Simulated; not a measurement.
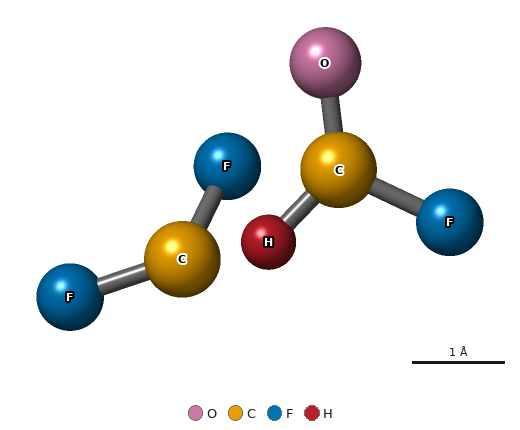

*The input geometry (ball-and-stick view, seen at a tilt).*

Bond lengths as drawn: C–F 1.32 to 1.34 Å, C–H 1.10 Å and C–O 1.17 Å.

# Single-point calculation, with input and output: C2HF3O

System: C2HF3O.
Method: r2SCAN50/def2-SVPD, RKS.

## Input file
```yaml
crystal:
  periodic: [false, false, false]
  atoms:
    - {symbol: O, position_ang: [-0.889680, 0.196020, 0.829980]}
    - {symbol: C, position_ang: [-0.049740, 0.073340, 0.022930]}
    - {symbol: F, position_ang: [0.584370, -1.090860, -0.181350]}
    - {symbol: H, position_ang: [0.355050, 0.821510, -0.671560]}
    - {symbol: F, position_ang: [1.883300, 3.549140, 0.040030]}
    - {symbol: C, position_ang: [1.663760, 2.292350, 0.377190]}
    - {symbol: F, position_ang: [1.529200, 2.001470, 1.657530]}
basis:
  gaussian:
    orbitals: def2-SVPD
hamiltonian:
  xc: {name: r2SCAN50}
```

Launch command:
```bash
dft run job.yaml --threads 1 --pin off --max-ram 2610MiB --events-out events.jsonl --progress --plain --runs-dir runs
```

## The program's output
```
Functional definition: r2SCAN50
  name "r2SCAN50"
  parameter a = 0.5
  parameter k0 = 0.174
  parameter k1 = 0.065
  parameter a1 = 4.9479
  exchange = (1 - a)*r2scan_x(k0 = k0, k1 = k1, a1 = a1) + a*exact_x
  correlation = r2scan_c
1244 factors; their error is unknown
mean field evaluation 1: about -12262.1759 eV, gradient 4.9e1 eV
mean field evaluation 2: about -12259.5604 eV, gradient 6.4e1 eV
mean field evaluation 4: about -12266.2572 eV, gradient 3.1e0 eV
mean field evaluation 8: about -12266.2761 eV, gradient 6.8e-2 eV
mean field evaluation 16: about -12266.4303 eV, gradient 7.9e-5 eV
mean field -12266.43029271 eV, -450.7829987721 hartree, gradient 4.8e-5 eV, S^2 0.000000; 0 other end points of the search recorded, 0 dependent functions left out
reference -12266.43030328 eV, -450.7829991604 hartree; 24, 24 occupied and 116, 116 virtual orbitals, 1244 factors
Total energy: -12266.43030328 eV, -450.7829991604 hartree
```

## Key numbers

| quantity | value |
| --- | --- |
| outcome | converged |
| total energy | −450.782999 hartree |
| basis functions | 140 |
| SCF solution under orbital rotations | stable |
| hardware | 1 thread of Intel Xeon @ 2.50GHz (Skylake/Cascade Lake), 189 GiB of memory available, shared host |
| wall time | 11 s |
| peak memory | 0.26 GiB |
